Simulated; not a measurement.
## Run report: C₃H₃F₂N, nudged elastic band

The run: nudged elastic band of C₃H₃F₂N. Method and program: RKS PBE0-D4/STO-3G.

It belongs to a series of runs on one base structure; here: band between the two ends.

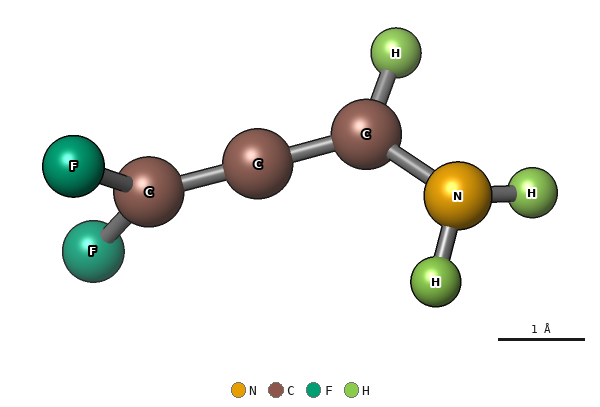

Fig. 1: The input geometry (ball-and-stick view, seen at a tilt). Bond lengths as drawn: C–C 1.31 to 1.32 Å, C–F 1.37 Å, C–H 1.10 Å, C–N 1.44 Å and H–N 1.05 Å.

Input file:
```yaml
crystal:
  periodic: [false, false, false]
  atoms:
    - { symbol: "N", position_ang: [-0.006009, -1.417208, 1.188973] }
    - { symbol: C, position_ang: [0.659846, -0.57385, 0.229536] }
    - { symbol: C, position_ang: [0.151347, 0.503086, -0.328768] }
    - { symbol: C, position_ang: [-0.343663, 1.588488, -0.881888] }
    - { symbol: F, position_ang: [-0.340913, 2.837928, -0.314798] }
    - { symbol: F, position_ang: [-0.942179, 1.640095, -2.116195] }
    - { symbol: H, position_ang: [0.245247, -2.422232, 1.031091] }
    - { symbol: H, position_ang: [-1.045179, -1.324897, 1.101494] }
    - { symbol: H, position_ang: [1.710105, -0.877709, 0.073453] }
basis:
  gaussian: { orbitals: STO-3G }
hamiltonian:
  xc: pbe0
  dispersion: d4
neb:
  order_check: false
  images: 5
  f_tol: 0.03
  max_iterations: 60
  final_atoms:
    - { symbol: "N", position_ang: [0.32992787, -1.41195065, 0.87008335] }
    - { symbol: C, position_ang: [1.04279124, -0.44157686, -0.40833377] }
    - { symbol: C, position_ang: [0.18699478, 0.54764865, -0.56342155] }
    - { symbol: C, position_ang: [-0.44017754, 1.64232595, -0.96974417] }
    - { symbol: F, position_ang: [-0.27164781, 2.90031105, -0.43957918] }
    - { symbol: F, position_ang: [-1.38517948, 1.69498699, -1.9676013] }
    - { symbol: H, position_ang: [0.2005433, -2.39342658, 0.51406251] }
    - { symbol: H, position_ang: [-0.59340214, -1.10677969, 1.28493544] }
    - { symbol: H, position_ang: [1.01875179, -1.47783786, 1.66249666] }
  initial_path:
    images:
      - { positions_ang: [[-0.006009, -1.417208, 1.188973], [0.659846, -0.57385, 0.229536], [0.151347, 0.503086, -0.328768], [-0.343663, 1.588488, -0.881888], [-0.340913, 2.837928, -0.314798], [-0.942179, 1.640095, -2.116195], [0.245247, -2.422232, 1.031091], [-1.045179, -1.324897, 1.101494], [1.710105, -0.877709, 0.073453]] }
      - { positions_ang: [[0.02298754, -1.42852566, 1.0629614], [0.68909498, -0.53082837, 0.20718166], [0.14552921, 0.53450185, -0.33941637], [-0.33864715, 1.60845246, -0.88356646], [-0.11817067, 2.80343967, -0.59638877], [-1.20006961, 1.63567816, -1.80226728], [0.33349348, -2.3865904, 0.96200934], [-0.99960854, -1.36289951, 0.90618372], [1.55399276, -0.91952719, 0.46620076]] }
      - { positions_ang: [[0.05198408, -1.43984333, 0.9369498], [0.71834397, -0.48780675, 0.18482732], [0.13971142, 0.56591769, -0.35006475], [-0.3336313, 1.62841692, -0.88524491], [0.10457166, 2.76895134, -0.87797954], [-1.45796023, 1.63126133, -1.48833956], [0.42173996, -2.3509488, 0.89292768], [-0.95403808, -1.40090202, 0.71087344], [1.39788053, -0.96134538, 0.85894852]] }
      - { positions_ang: [[0.08098062, -1.45116099, 0.8109382], [0.74759295, -0.44478512, 0.16247298], [0.13389362, 0.59733354, -0.36071312], [-0.32861545, 1.64838137, -0.88692337], [0.32731399, 2.73446301, -1.15957031], [-1.71585084, 1.62684449, -1.17441185], [0.50998644, -2.31530719, 0.82384603], [-0.90846762, -1.43890453, 0.51556316], [1.24176829, -1.00316357, 1.25169628]] }
      - { positions_ang: [[0.16396303, -1.43809088, 0.83065325], [0.84599238, -0.4437157, -0.02779594], [0.15159401, 0.58077191, -0.4282826], [-0.36580281, 1.6463629, -0.9145303], [0.12766005, 2.78974569, -0.91957326], [-1.60562705, 1.64955865, -1.43880833], [0.40683872, -2.34134699, 0.72058486], [-0.80344579, -1.32819625, 0.77202059], [1.16742945, -1.16138833, 1.38862974]] }
      - { positions_ang: [[0.24694545, -1.42502077, 0.8503683], [0.94439181, -0.44264628, -0.21806485], [0.1692944, 0.56421028, -0.49585208], [-0.40299017, 1.64434443, -0.94213724], [-0.07199388, 2.84502837, -0.67957622], [-1.49540326, 1.67227282, -1.70320482], [0.30369101, -2.36738679, 0.61732368], [-0.69842397, -1.21748797, 1.02847801], [1.09309062, -1.3196131, 1.5255632]] }
      - { positions_ang: [[0.32992787, -1.41195065, 0.87008335], [1.04279124, -0.44157686, -0.40833377], [0.18699478, 0.54764865, -0.56342155], [-0.44017754, 1.64232595, -0.96974417], [-0.27164781, 2.90031105, -0.43957918], [-1.38517948, 1.69498699, -1.9676013], [0.2005433, -2.39342658, 0.51406251], [-0.59340214, -1.10677969, 1.28493544], [1.01875179, -1.47783786, 1.66249666]] }
```

Run on 1 thread of Arm Neoverse V1, 24 GiB of memory available, shared host.

Launch command:
```bash
dft run input.yaml --threads 1 --pin off --max-ram 2048MiB --backend cpu --events-out ev --progress --plain --runs-dir out
```

Output:
```
Engine: dft, aarch64-unknown-linux-gnu
Functional definition: PBE0
  parameter a = 0.25
  parameter kappa = 0.804
  parameter beta = 0.06672455060314922
  exchange = (1 - a)*pbe_x(kappa = kappa, mu = beta*pi^2/3) + a*exact_x
  correlation = pbe_c(beta = beta)
504 factors; integrals over basis functions are off by at most 1.2e-5 eV
mean field evaluation 1: about -9932.2650 eV, gradient 2.8e1 eV
mean field evaluation 2: about -9930.5254 eV, gradient 3.8e1 eV
mean field evaluation 4: about -9934.5649 eV, gradient 1.4e0 eV
mean field evaluation 8: about -9934.5102 eV, gradient 4.0e-2 eV
mean field -9934.51018449 eV, -365.0865154271 hartree, gradient 6.5e-5 eV, S^2 0.000000; 0 other end points of the search recorded, 0 dependent functions left out
the calculation of the forces begins
reference -9934.51019864 eV, -365.0865159471 hartree; 23, 23 occupied and 10, 10 virtual orbitals, 504 factors
507 factors; integrals over basis functions are off by at most 1.8e-5 eV
mean field evaluation 16: about -9928.6397 eV, gradient 2.9e1 eV
mean field -9931.45867915 eV, -364.9743746745 hartree, gradient 2.0e-5 eV, S^2 0.000000; 0 other end points of the search recorded, 0 dependent functions left out
[... from here on the field's lines of each further geometry are left out, up to the last ...]
NEB iter   1: max|band force component| = 1.093e1 eV/Å  barrier→ = 7.7223 eV  barrier← = 4.6702 eV  Δτ_max = 0.1959 Å  (178 SCF iters)
NEB iter   2: max|band force component| = 3.486e0 eV/Å  barrier→ = 5.5718 eV  barrier← = 2.5198 eV  Δτ_max = 0.1980 Å  (166 SCF iters)
NEB iter   3: max|band force component| = 2.245e0 eV/Å  barrier→ = 5.1171 eV  barrier← = 2.0650 eV  Δτ_max = 0.2000 Å  (169 SCF iters)
NEB iter   4: max|band force component| = 2.835e0 eV/Å  barrier→ = 5.1431 eV  barrier← = 2.0910 eV  Δτ_max = 0.1002 Å  (157 SCF iters)
NEB iter   5: max|band force component| = 2.032e0 eV/Å  barrier→ = 5.0708 eV  barrier← = 2.0187 eV  Δτ_max = 0.0980 Å  (140 SCF iters)
NEB iter   6: max|band force component| = 1.767e0 eV/Å  barrier→ = 5.0368 eV  barrier← = 1.9848 eV  Δτ_max = 0.1974 Å  (140 SCF iters)
NEB iter   7: max|band force component| = 2.171e0 eV/Å  barrier→ = 5.1798 eV  barrier← = 2.1277 eV  Δτ_max = 0.1976 Å  (162 SCF iters)
NEB iter   8: max|band force component| = 1.893e0 eV/Å  barrier→ = 4.7276 eV  barrier← = 1.6755 eV  Δτ_max = 0.2000 Å  (160 SCF iters)
NEB iter   9: max|band force component| = 1.839e0 eV/Å  barrier→ = 3.6625 eV  barrier← = 0.6104 eV  Δτ_max = 0.1927 Å  (141 SCF iters)
NEB iter  10: max|band force component| = 1.785e0 eV/Å  barrier→ = 3.6518 eV  barrier← = 0.5997 eV  Δτ_max = 0.1668 Å  (144 SCF iters)
NEB iter  11: max|band force component| = 1.799e0 eV/Å  barrier→ = 3.9424 eV  barrier← = 0.8903 eV  Δτ_max = 0.2000 Å  (143 SCF iters)
NEB iter  12: max|band force component| = 1.787e0 eV/Å  barrier→ = 4.3563 eV  barrier← = 1.3042 eV  Δτ_max = 0.1966 Å  (155 SCF iters)
NEB iter  13: max|band force component| = 2.910e0 eV/Å  barrier→ = 4.5816 eV  barrier← = 1.5295 eV  Δτ_max = 0.1008 Å  (163 SCF iters)
NEB iter  14: max|band force component| = 1.107e0 eV/Å  barrier→ = 4.3809 eV  barrier← = 1.3288 eV  Δτ_max = 0.2000 Å  (135 SCF iters)
NEB iter  15: max|band force component| = 3.758e0 eV/Å  barrier→ = 4.3771 eV  barrier← = 1.3250 eV  Δτ_max = 0.0996 Å  (156 SCF iters)
NEB iter  16: max|band force component| = 1.553e0 eV/Å  barrier→ = 3.9814 eV  barrier← = 0.9293 eV  Δτ_max = 0.1979 Å  (139 SCF iters)
NEB iter  17: max|band force component| = 1.886e0 eV/Å  barrier→ = 4.1609 eV  barrier← = 1.1088 eV  Δτ_max = 0.1021 Å  (140 SCF iters)
NEB iter  18: max|band force component| = 1.259e0 eV/Å  barrier→ = 3.8737 eV  barrier← = 0.8216 eV  Δτ_max = 0.0994 Å  (139 SCF iters)
NEB iter  19: max|band force component| = 1.121e0 eV/Å  barrier→ = 3.8970 eV  barrier← = 0.8449 eV  Δτ_max = 0.1026 Å  (135 SCF iters)
NEB iter  20: max|band force component| = 2.713e0 eV/Å  barrier→ = 3.9935 eV  barrier← = 0.9414 eV  Δτ_max = 0.0500 Å  (142 SCF iters)
NEB iter  21: max|band force component| = 9.341e-1 eV/Å  barrier→ = 3.9290 eV  barrier← = 0.8769 eV  Δτ_max = 0.0499 Å  (135 SCF iters)
NEB iter  22: max|band force component| = 6.215e-1 eV/Å  barrier→ = 3.9331 eV  barrier← = 0.8810 eV  Δτ_max = 0.0402 Å  (140 SCF iters)
NEB iter  23: max|band force component| = 1.623e0 eV/Å  barrier→ = 3.9062 eV  barrier← = 0.8541 eV  CI = image 4  Δτ_max = 0.1002 Å  (142 SCF iters)
NEB iter  24: max|band force component| = 1.453e0 eV/Å  barrier→ = 4.1443 eV  barrier← = 1.0922 eV  CI = image 4  Δτ_max = 0.2000 Å  (138 SCF iters)
NEB iter  25: max|band force component| = 1.656e0 eV/Å  barrier→ = 4.2772 eV  barrier← = 1.2251 eV  CI = image 4  Δτ_max = 0.0918 Å  (150 SCF iters)
NEB iter  26: max|band force component| = 5.278e-1 eV/Å  barrier→ = 4.2559 eV  barrier← = 1.2038 eV  CI = image 4  Δτ_max = 0.0374 Å  (138 SCF iters)
NEB iter  27: max|band force component| = 4.141e-1 eV/Å  barrier→ = 4.2556 eV  barrier← = 1.2035 eV  CI = image 4  Δτ_max = 0.0189 Å  (142 SCF iters)
NEB iter  28: max|band force component| = 2.052e-1 eV/Å  barrier→ = 4.2565 eV  barrier← = 1.2044 eV  CI = image 4  Δτ_max = 0.0184 Å  (141 SCF iters)
NEB iter  29: max|band force component| = 1.799e-1 eV/Å  barrier→ = 4.2538 eV  barrier← = 1.2018 eV  CI = image 4  Δτ_max = 0.0188 Å  (146 SCF iters)
NEB iter  30: max|band force component| = 1.653e-1 eV/Å  barrier→ = 4.2517 eV  barrier← = 1.1996 eV  CI = image 4  Δτ_max = 0.0358 Å  (148 SCF iters)
NEB iter  31: max|band force component| = 1.395e-1 eV/Å  barrier→ = 4.2470 eV  barrier← = 1.1949 eV  CI = image 4  Δτ_max = 0.0362 Å  (143 SCF iters)
NEB iter  32: max|band force component| = 1.143e-1 eV/Å  barrier→ = 4.2434 eV  barrier← = 1.1913 eV  CI = image 4  Δτ_max = 0.0376 Å  (142 SCF iters)
NEB iter  33: max|band force component| = 1.010e-1 eV/Å  barrier→ = 4.2405 eV  barrier← = 1.1884 eV  CI = image 4  Δτ_max = 0.0376 Å  (141 SCF iters)
NEB iter  34: max|band force component| = 7.368e-2 eV/Å  barrier→ = 4.2377 eV  barrier← = 1.1856 eV  CI = image 4  Δτ_max = 0.0377 Å  (144 SCF iters)
NEB iter  35: max|band force component| = 6.437e-2 eV/Å  barrier→ = 4.2356 eV  barrier← = 1.1835 eV  CI = image 4  Δτ_max = 0.0376 Å  (142 SCF iters)
NEB iter  36: max|band force component| = 3.755e-1 eV/Å  barrier→ = 4.2351 eV  barrier← = 1.1830 eV  CI = image 4  Δτ_max = 0.0189 Å  (139 SCF iters)
NEB iter  37: max|band force component| = 1.857e-1 eV/Å  barrier→ = 4.2337 eV  barrier← = 1.1817 eV  CI = image 4  Δτ_max = 0.0189 Å  (141 SCF iters)
NEB iter  38: max|band force component| = 4.955e-2 eV/Å  barrier→ = 4.2329 eV  barrier← = 1.1808 eV  CI = image 4  Δτ_max = 0.0376 Å  (144 SCF iters)
NEB iter  39: max|band force component| = 6.427e-2 eV/Å  barrier→ = 4.2325 eV  barrier← = 1.1804 eV  CI = image 4  Δτ_max = 0.0187 Å  (139 SCF iters)
NEB iter  40: max|band force component| = 3.763e-2 eV/Å  barrier→ = 4.2323 eV  barrier← = 1.1802 eV  CI = image 4  Δτ_max = 0.0101 Å  (135 SCF iters)
the calculation of the forces begins
reference -9931.40343000 eV, -364.9723443054 hartree; 23, 23 occupied and 10, 10 virtual orbitals, 507 factors
507 factors; integrals over basis functions are off by at most 1.5e-5 eV
mean field -9930.28081159 eV, -364.9310888399 hartree, gradient 1.1e-5 eV, S^2 0.000000; 1 other end points of the search recorded, 0 dependent functions left out
the calculation of the forces begins
reference -9930.28082568 eV, -364.9310893577 hartree; 23, 23 occupied and 10, 10 virtual orbitals, 507 factors
NEB iter  41: max|band force component| = 2.200e-2 eV/Å  barrier→ = 4.2320 eV  barrier← = 1.1799 eV  CI = image 4  Δτ_max = 0.0000 Å  (262 SCF iters)
```

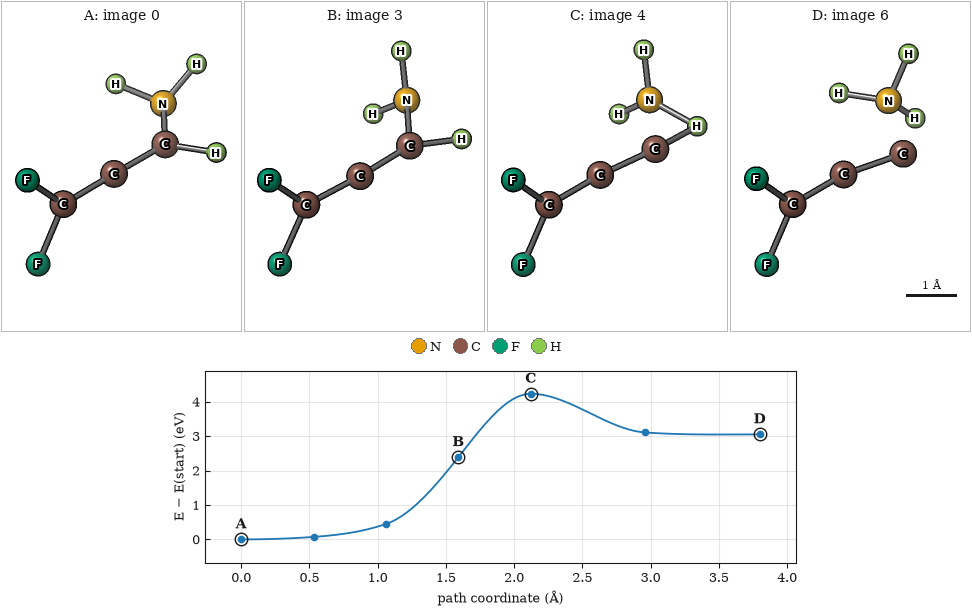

Fig. 2: Images of the last band (counted from 0; ball-and-stick, seen at a tilt) above the energy along the path; the line is a cubic interpolation that uses the forces. The highest image is number 4, 4.232 eV above the start and 1.180 eV above the end (the climbing image); the end lies 3.052 eV above the start. The path is 3.80 Å long. The band converged in 41 iterations.

```
Total energy: -9930.39858735 eV, -364.9354170192 hartree
Atom 0 at     0.204722    -1.501094     1.012312 Å, force    -0.000297    -0.015029    -0.003049 eV/Å
Atom 1 at     0.933981    -0.430019    -0.086876 Å, force     0.006272     0.019671     0.012371 eV/Å
Atom 2 at     0.196140     0.561879    -0.482379 Å, force     0.001607    -0.009180    -0.008078 eV/Å
Atom 3 at    -0.412525     1.621570    -1.001638 Å, force    -0.001876     0.004331    -0.000647 eV/Å
Atom 4 at    -0.491144     2.851779    -0.400961 Å, force    -0.001151    -0.002372    -0.001002 eV/Å
Atom 5 at    -1.068377     1.638616    -2.205425 Å, force     0.001011    -0.000685     0.000695 eV/Å
Atom 6 at    -0.245593    -2.321288     0.546621 Å, force    -0.006238     0.003126     0.002987 eV/Å
Atom 7 at    -0.386550    -1.121276     1.790680 Å, force     0.008233     0.002083     0.000271 eV/Å
Atom 8 at     1.357947    -1.346465     0.810564 Å, force    -0.007561    -0.001945    -0.003548 eV/Å
Dipole moment:    -0.259392    -0.468843     0.417436 e Å
this run last wrote the band of iteration 41 to [file]
```

The last band as extended XYZ (Å, eV, eV/Å):
```
9
Properties=species:S:1:pos:R:3:forces:R:3 image=0 energy=-9934.63061
N    -0.0060   -1.4172    1.1890   -0.0090  -0.0116  -0.0062
C     0.6598   -0.5738    0.2295    0.0075  -0.0041   0.0150
C     0.1513    0.5031   -0.3288   -0.0004   0.0009  -0.0011
C    -0.3437    1.5885   -0.8819   -0.0059   0.0032  -0.0057
F    -0.3409    2.8379   -0.3148   -0.0009  -0.0059  -0.0028
F    -0.9422    1.6401   -2.1162    0.0032   0.0051   0.0037
H     0.2452   -2.4222    1.0311   -0.0018   0.0134   0.0024
H    -1.0452   -1.3249    1.1015    0.0090  -0.0001   0.0011
H     1.7101   -0.8777    0.0735   -0.0016  -0.0009  -0.0064
9
Properties=species:S:1:pos:R:3:forces:R:3 image=1 energy=-9934.55798
N     0.0542   -1.4414    1.1896   -0.0307   0.0523   0.0379
C     0.7331   -0.5770    0.2386    0.0008  -0.0093  -0.0037
C     0.2261    0.5029   -0.3138   -0.0394  -0.0068   0.0374
C    -0.3564    1.5449   -0.8720    0.0124   0.0057   0.0303
F    -0.4648    2.7924   -0.3153    0.0511   0.0160   0.0099
F    -0.9369    1.5361   -2.1160   -0.0011  -0.0153   0.0343
H    -0.0158   -2.4061    0.7745    0.1305  -0.0456   0.1384
H    -0.9320   -1.1053    1.3092   -0.1094   0.0007  -0.1684
H     1.7810   -0.8927    0.0881   -0.0142   0.0023  -0.1162
9
Properties=species:S:1:pos:R:3:forces:R:3 image=2 energy=-9934.18232
N     0.0782   -1.5182    1.1422   -0.1295   0.0162   0.2953
C     0.7531   -0.5528    0.2601   -0.1825  -0.1588   0.3568
C     0.2612    0.5010   -0.3668   -0.0258  -0.1767   0.2220
C    -0.3553    1.5341   -0.9342    0.0853  -0.1602   0.1672
F    -0.5439    2.7634   -0.3550    0.1115  -0.1356   0.0934
F    -0.8888    1.5492   -2.1993    0.1754  -0.2007   0.1314
H    -0.2347   -2.3285    0.5452   -0.0215   0.0098   0.1787
H    -0.7791   -1.1037    1.5699   -0.5932   0.1586  -0.4150
H     1.7979   -0.8908    0.3210    0.5805   0.6474  -1.0299
9
Properties=species:S:1:pos:R:3:forces:R:3 image=3 energy=-9932.24185
N     0.1162   -1.5217    1.0590   -0.7097  -0.1382   0.5381
C     0.8059   -0.5078    0.1438   -1.4620  -1.1011   1.7448
C     0.2682    0.5455   -0.4435    0.5972  -0.3006   0.1794
C    -0.3745    1.5857   -0.9884    0.2577  -0.3445   0.2115
F    -0.5518    2.8098   -0.3900    0.0892  -0.2968   0.0917
F    -0.9487    1.6113   -2.2358    0.2471  -0.2186   0.1736
H    -0.2484   -2.3266    0.5021   -0.4606   0.0964   0.0191
H    -0.5913   -1.1378    1.7093   -1.2437   0.2185  -0.3674
H     1.6131   -1.1047    0.6262    2.6848   2.0851  -2.5908
9
Properties=species:S:1:pos:R:3:forces:R:3 image=4 energy=-9930.39857
N     0.2047   -1.5011    1.0123   -0.0003  -0.0150  -0.0030
C     0.9340   -0.4300   -0.0869    0.0063   0.0197   0.0124
C     0.1961    0.5619   -0.4824    0.0016  -0.0092  -0.0081
C    -0.4125    1.6216   -1.0016   -0.0019   0.0043  -0.0006
F    -0.4911    2.8518   -0.4010   -0.0012  -0.0024  -0.0010
F    -1.0684    1.6386   -2.2054    0.0010  -0.0007   0.0007
H    -0.2456   -2.3213    0.5466   -0.0062   0.0031   0.0030
H    -0.3866   -1.1213    1.7907    0.0082   0.0021   0.0003
H     1.3579   -1.3465    0.8106   -0.0076  -0.0019  -0.0035
9
Properties=species:S:1:pos:R:3:forces:R:3 image=5 energy=-9931.52235
N     0.3438   -1.4192    0.9135    0.0608   0.0318  -0.0469
C     1.0176   -0.3529   -0.3002    0.0631   0.0498  -0.1221
C     0.1140    0.5769   -0.5128   -0.0436   0.0097  -0.0021
C    -0.4778    1.6496   -1.0201   -0.0383   0.0403  -0.0123
F    -0.4466    2.9098   -0.4716    0.0172   0.0177  -0.0360
F    -1.2511    1.6636   -2.1565   -0.0789   0.0225   0.0277
H    -0.1501   -2.2487    0.4922    0.0543   0.0388  -0.0454
H    -0.2813   -1.0443    1.6805    0.0461   0.0325  -0.0746
H     1.2201   -1.7812    1.3577   -0.0808  -0.2432   0.3115
9
Properties=species:S:1:pos:R:3:forces:R:3 image=6 energy=-9931.57852
N     0.3299   -1.4120    0.8701   -0.0016   0.0055   0.0063
C     1.0428   -0.4416   -0.4083   -0.0009  -0.0028  -0.0061
C     0.1870    0.5476   -0.5634    0.0011  -0.0005  -0.0044
C    -0.4402    1.6423   -0.9697    0.0043   0.0041   0.0067
F    -0.2716    2.9003   -0.4396   -0.0046  -0.0062  -0.0008
F    -1.3852    1.6950   -1.9676    0.0006   0.0013  -0.0019
H     0.2005   -2.3934    0.5141    0.0001   0.0028  -0.0016
H    -0.5934   -1.1068    1.2849    0.0024  -0.0025   0.0003
H     1.0188   -1.4778    1.6625   -0.0014  -0.0016   0.0016
```

Results in brief:

- outcome: converged
- highest image above the start: 4.232 eV
- highest image above the end: 1.180 eV
- wall time: 5.9 min
- peak memory: 0.097 GiB

Notes:

Whether the highest image is a saddle point, and of what order, was not checked.
